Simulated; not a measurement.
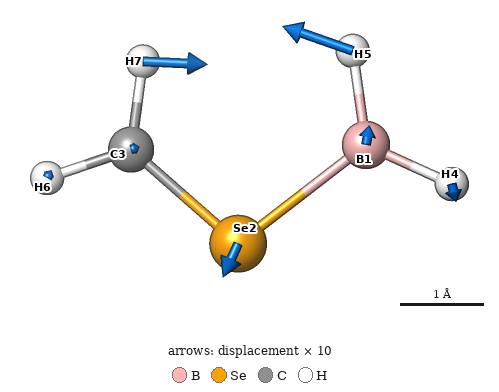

This is a relaxation of CH4BSe (charge +1). The starting structure is drawn; blue arrows show the displacements, magnified 10 times. The two geometries are superimposed by the best rigid fit.

The picture is a ball-and-stick view, seen face on.

The calculation used RKS PBE0-D4/def2-TZVP. (force threshold 0.005 eV/Å; at most 200 steps)

Q: What happened in the run?

A: The largest move after the best rigid fit is that of H5, 0.091 Å. By element the largest moves are H 0.091 Å, Se 0.046 Å, B 0.025 Å, C 0.011 Å. Among the contacts that change: B1–Se2 1.970 → 2.028 Å, B1–H4 1.162 → 1.182 Å, Se2–C3 1.753 → 1.761 Å. Among the angles between lasting bonds that change: H4–B1–H5 122.9° → 129.2°, H6–C3–H7 115.9° → 119.1°, Se2–B1–H5 119.0° → 115.8°. The energy falls by 5.99 kJ/mol in 8 accepted moves (9 points after the start). The largest force component goes from 0.85 to 0.00076 eV/Å. The line search rejected the trial step at point 2 of the run, counted from 0.

Cost: the PBE0-D4/def2-TZVP relaxation behind this (7 atoms in its input) took 25 s of wall time on 2 threads of Intel Xeon. The command was `dft run in.yaml --threads 2 --pin off --events-out ev --progress --plain --max-ram 4352MiB`. The host was shared, so the time is rough. The program was a development build.
